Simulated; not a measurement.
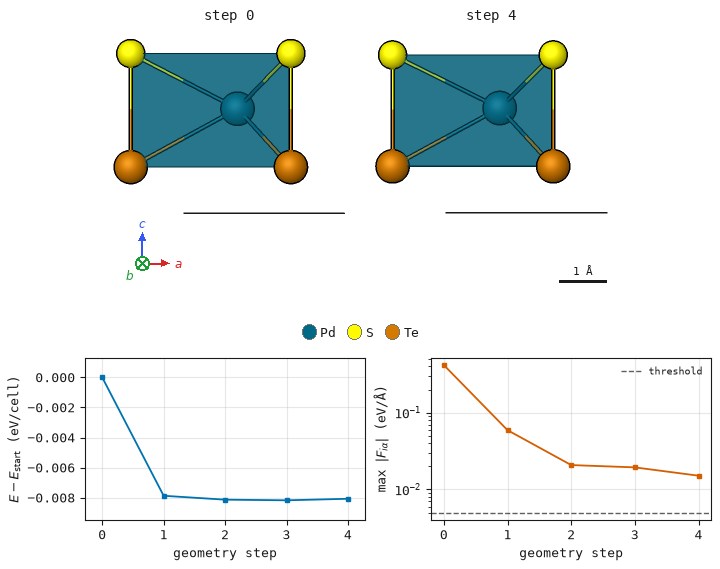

First and last geometry of a relaxation of a slab of composition TePdS, with the history of the run. A polyhedral model of the 1 × 2 repeat of the cell, outlined in the plane, without the vacuum, seen along the b axis.

Method: DFT, HSE06, plane waves, PAW.

The input:
```yaml
crystal:
  lattice:
    - [3.9885839222, 0.0, 0.0]
    - [-1.9942919611, 3.4542150017, 0.0]
    - [0.0, 0.0, 30.6553102384]
  atoms:
    - { symbol: Pd, position: [0.3333333333, 0.6666666667, 0.294329222] }
    - { symbol: S, position: [0.6666666667, 0.3333333333, 0.333150449] }
    - { symbol: Te, position: [0.6666666667, 0.3333333333, 0.2532812735] }
  periodic: [true, true, false]
kpoints:
  mp_grid: { grid: [6, 6, 1] }
hamiltonian:
  xc: hse06
scf:
  occupations: { method: fermi_dirac, width: 0.02 }
relax:
  f_tol: 0.005
  cell: {}
```

Launched with:
```bash
dft run input.yaml --threads 4 --pin off --max-ram 5529MiB --backend cpu --events-out ev --progress --plain --runs-dir out
```

What do the curves and the structures tell?

Answer. The run was cut off at its time limit before the relaxation converged, so the last structure is only a point on the way. After 4 geometry steps the energy has fallen by 8.1 meV per cell of the calculation. Largest force component: 0.42 eV/Å at the start, 0.015 eV/Å at the end. S2 moves most relative to the cell and the layer's centre: 0.030 Å along the normal (−c). By element the largest moves are S 0.030 Å, Te 0.016 Å, Pd 0.014 Å. In the plane the drawn cell goes a 3.989 → 4.000 Å (+0.3 %), b 7.977 → 8.000 Å (+0.3 %). Among the contacts that change: S2–Te3 2.448 → 2.402 Å, Pd1–S2 2.592 → 2.578 Å, Pd1–Te3 2.624 → 2.629 Å. The run took 9.6 min on 4 threads of Arm Neoverse V1, with other jobs on the host, peak memory 4.5 GiB.
